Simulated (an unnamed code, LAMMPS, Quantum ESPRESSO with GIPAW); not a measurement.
# From local structure to NMR parameters in Si5Al6Li4H2O22

The model is a hydrous aluminosilicate glass of 39 atoms, Si5Al6Li4H2O22, relaxed by DFT.

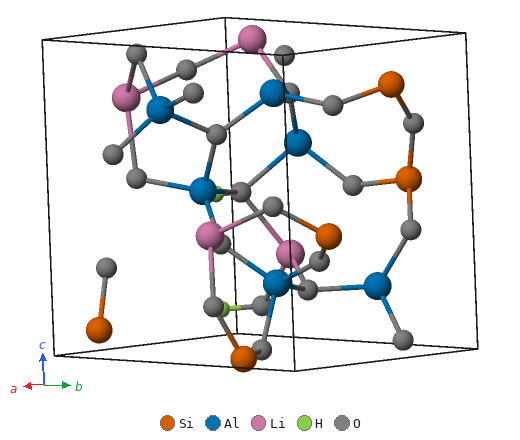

The relaxed model (silicon orange, aluminium blue, lithium pink, hydrogen green, oxygen grey). Bonds to atoms that aren't drawn are left out.

```tsv
atom	surroundings	further	mean bond (Å)
H16	H on an Al-O-Al bridge	next anion at 1.97 Å	0.997
H17	H of Si-OH	next anion at 1.57 Å	1.031
```

Estimate the calculated NMR parameters of the sites listed (PBE; shieldings by GIPAW, field gradients by a separate PAW run).

σ_iso holds no macroscopic shape term. C_Q is for 2H.

```tsv
atom	σ_iso (ppm)	span (ppm)	C_Q (MHz)	η_Q
H16	16.13	26.0	0.217	0.07
H17	11.37	34.4	0.144	0.12
```

The shares of structural units belong to this one small cell, cooled at 10 K/ps, and are not those of a real glass. The protons were placed by hand on the quenched network, so some sit on bridging oxygens, where a real glass might have hydrolysed the bridge. Shieldings of H without the shape term lie 7.8 ppm below those of a spherical sample. Hydrogen's values are less sure: it is a fixed classical nucleus here, and the bulk susceptibility matters on its narrow scale. The k mesh (2×2×2, shifted) is coarse and was not converged for this cell.

Measured cost of this study's runs, whether or not they are used above (PBE, Li4Al6Si5H2O22, 39 atoms, k-mesh 2×2×2), on shared hosts:

| program | run | cutoff | hardware | wall time |
| --- | --- | --- | --- | --- |
| unnamed code | SCF and fields at the nuclei | 420 eV | 4 threads of Arm Neoverse V1 | 15 s |

Each time is that of one step. Some steps read the files of earlier runs, which need not all be listed here.

[Logs are printed without paths, hosts, clocks, repeated set-up lines and the standing remarks that a program may print on its own settings, such as how far it seeks lower states.]

[Hosts, paths, dates, database ids (printed as entryN), source tags and the programs' standing remarks are cut or masked in the printed files.]

[Where a shifted k mesh is named, it is that of the shielding runs; field gradients and relaxations by the unnamed code can have run on the unshifted mesh.]

[This study's Quantum ESPRESSO runs used a patched development version (8.0dev).]
